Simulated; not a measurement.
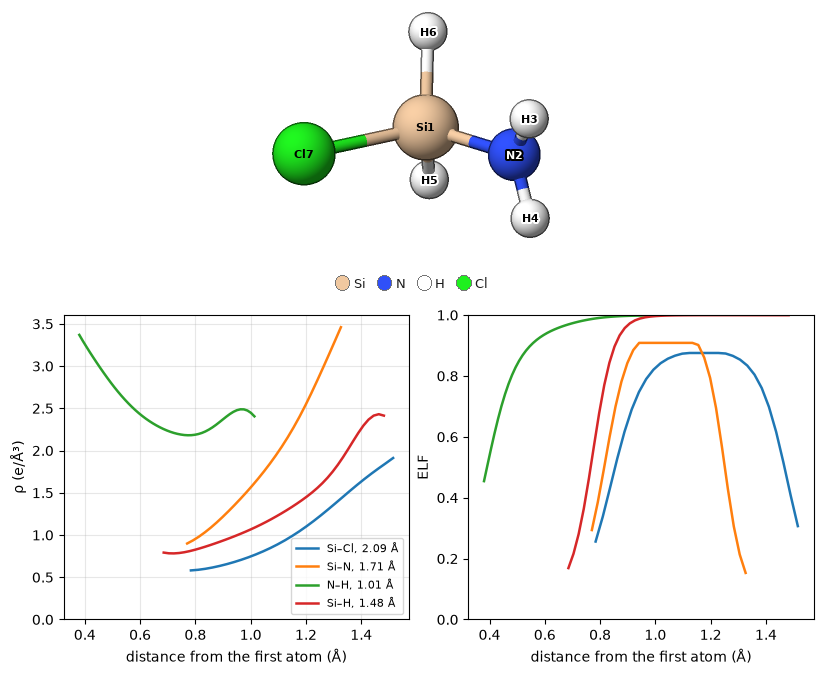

Figure 1: ClH4NSi. Total electron density and electron localisation function along straight lines between neighbouring atoms. The curves leave out the atomic cores. The structure is drawn too.

All numbers below come from RKS r2SCANh-D4/def2-SVP.

| atom | x (Å) | y (Å) | z (Å) |
| --- | --- | --- | --- |
| Si | -0.0103 | 0.0235 | 0.0616 |
| N | 0.0553 | 0.1417 | 1.7677 |
| H | -0.7991 | 0.2396 | 2.3040 |
| H | 0.7444 | -0.3896 | 2.2873 |
| H | 1.3702 | 0.1412 | -0.4643 |
| H | -0.9167 | 1.0813 | -0.4444 |
| Cl | -0.7579 | -1.7845 | -0.6736 |

Q: What can be read from the curves?

A: Si–Cl (2.09 Å): the density is about 0.81 e/Å³ at the midpoint; the ELF peaks at about 0.90 between the atoms: a polar covalent bond.
Si–N (1.71 Å): ρ is about 1.1 e/Å³ halfway; the ELF peaks at about 0.90 between the atoms (a shared but strongly polarised pair).
N–H (1.01 Å): ρ is about 2.8 e/Å³ halfway; the ELF climbs to about 1 towards the hydrogen, as it does in any bond to H (an ordinary covalent bond to hydrogen).
Si–H (1.48 Å): ρ is about 0.79 e/Å³ halfway; the ELF climbs to about 1 towards the hydrogen.

Time and hardware: the r2SCANh-D4/def2-SVP relaxation behind this (7 atoms in its input) took 17 s of wall time on 2 threads of Intel Xeon Platinum 8259CL (Skylake/Cascade Lake), with a peak memory of 0.17 GiB. The host was shared, so the time is rough. The program was a development build.
